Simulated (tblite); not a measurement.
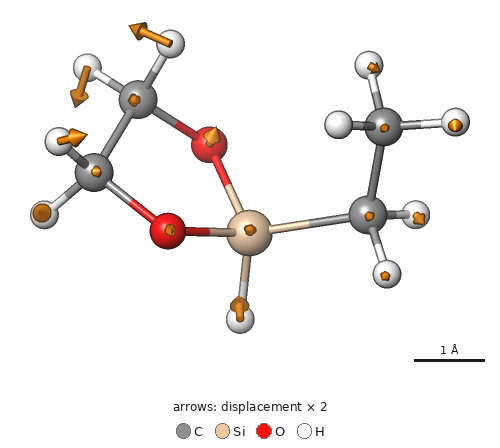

A relaxation of C4H10O2Si. The starting structure is drawn; orange arrows show the displacements, 2 times their true length. The two geometries are superimposed by the best rigid fit.

The picture is a ball-and-stick view, seen at a tilt.

These are results of GFN2-xTB geometry optimisation, gas phase (tblite), not measurements. 

Which element moves most?

Answer. Hydrogen: up to 0.38 Å, against 0.19 Å for oxygen.

What happened in the run?

Answer. Over 61 geometry steps the energy falls by 0.180 eV. The atom that moves furthest after the best rigid fit is an H atom (0.38 Å). Largest moves by element: H 0.38 Å, O 0.19 Å, C 0.10 Å, Si 0.09 Å. Near-neighbour distances that change, for instance: C–Si 1.846 → 1.893 Å, O–Si 1.690 → 1.644 Å, C–O 1.442 → 1.398 Å, H–Si 1.475 → 1.462 Å. Bond angles that change, for instance: Si–O–C 107.1° → 112.2°, C–Si–O 114.4° → 111.5°, Si–O–C 108.3° → 111.1°. Among other motions, torsion angles change about C–C by about 20°, C–O by about 20°.
